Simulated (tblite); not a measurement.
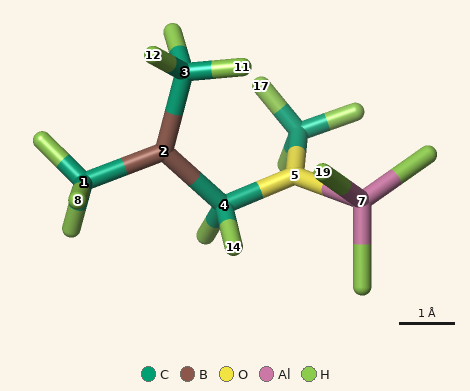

**Figure 1.** The structure (stick view, seen at a tilt; atoms are numbered from 1 in the order of the input). Sticks mark near contacts.

# Frequency calculation, with input and output: C$_{4}$H$_{14}$AlBO

- system: C$_{4}$H$_{14}$AlBO, SMILES CB(C)C[O+](C)[AlH3-]
- method: GFN2-xTB harmonic vibrations, gas phase (tblite 0.8.0)

It belongs to a series of runs on one base structure; here: H on C replaced by BMe2.

## Log
```
mode    cm-1     km/mol
  1      47.7      3.63
  2      73.8      2.29
  3      89.7      1.66
  4     121.3      2.84
  5     134.5      0.82
  6     151.9      0.42
  7     167.8      0.51
  8     213.3      0.02
  9     250.6      0.83
 10     278.3      0.28
 11     297.5      0.10
 12     314.9      0.72
 13     378.7      1.94
 14     491.0     17.70
 15     506.1     19.76
 16     528.2     21.89
 17     652.0      4.56
 18     700.0      2.42
 19     725.3      1.92
 20     767.4    273.11
 21     781.5    348.33
 22     787.1    725.02
 23     857.3     17.91
 24     872.8      0.63
 25     890.6    191.59
 26     939.8     29.09
 27    1084.3     49.73
 28    1126.5     74.58
 29    1138.3     10.49
 30    1144.6     60.01
 31    1177.2    150.36
 32    1240.3     18.43
 33    1301.6     22.56
 34    1380.1     54.83
 35    1386.9     29.28
 36    1392.8     10.17
 37    1405.1      8.74
 38    1454.8     10.26
 39    1466.2      3.97
 40    1476.3      1.95
 41    1479.7      4.76
 42    1486.3      4.61
 43    1490.7      1.54
 44    1607.4    447.43
 45    1631.4    385.74
 46    1640.9    123.28
 47    2874.3     13.61
 48    2898.5     32.69
 49    2948.1     27.49
 50    2978.8     18.34
 51    2987.3     19.92
 52    3001.7     15.12
 53    3012.4     17.28
 54    3019.1      1.09
 55    3034.4      7.18
 56    3039.2     43.71
 57    3042.3     19.72
```

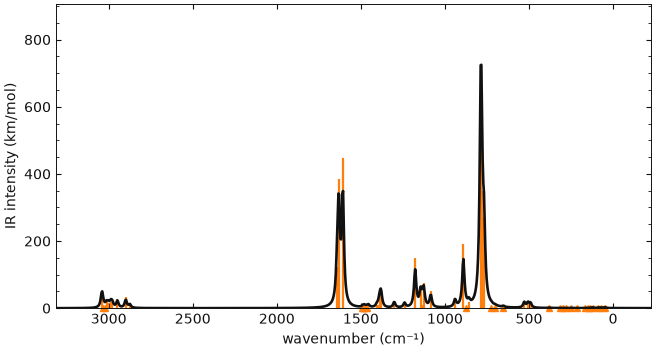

**Figure 2.** Harmonic infrared spectrum, unscaled: sticks (degenerate modes added up, dark ones marked on the axis) with a Lorentzian envelope of 16 cm⁻¹ full width, scaled to the tallest stick. 57 modes from 48 to 3042 cm⁻¹, none imaginary. The strongest line is at 787 cm⁻¹ (725 km/mol).

This output came from the following input.

## The input
```
{"job": {"kind": "ir", "xc": "GFN2-xTB", "basis": "xTB"}, "charge": 0, "multiplicity": 1}
C     -2.324574     1.099983    -0.867986
B     -1.189674     0.315543    -0.113060
C     -1.532453    -0.788817     0.949485
C      0.313224     0.628345    -0.517373
O      1.344070    -0.008671     0.245859
C      1.565037     0.559921     1.513363
Al     2.095409    -1.468016    -0.633947
H     -2.690033     0.473639    -1.682371
H     -1.998437     2.035375    -1.315759
H     -3.189808     1.305007    -0.242071
H     -0.739007    -1.528577     1.050815
H     -2.456332    -1.313004     0.714446
H     -1.684770    -0.346070     1.935090
H      0.450775     0.218327    -1.529604
H      0.547739     1.698399    -0.592550
H      2.345597    -0.034911     1.986021
H      0.656647     0.531571     2.119378
H      1.901923     1.596875     1.415487
H      0.813600    -2.341181    -0.933304
H      2.704771    -0.713571    -1.884669
H      3.057375    -1.903222     0.536977
```

The first line tells a small driver script what to run in tblite; the rest is the geometry in Å.

Launched with:
```bash
OMP_NUM_THREADS=1 python <driver script> task.json out
```

## Key numbers

| quantity | value |
| --- | --- |
| outcome | converged |
| total energy | −601.1950 eV |
| zero-point energy | 103.4530 kcal/mol |
| hardware | 1 CPU thread, shared host |
| wall time | 1.4 s |
| peak memory | 0.18 GiB |

Hardware: one thread of Arm Neoverse N1. The machine was shared with other jobs.
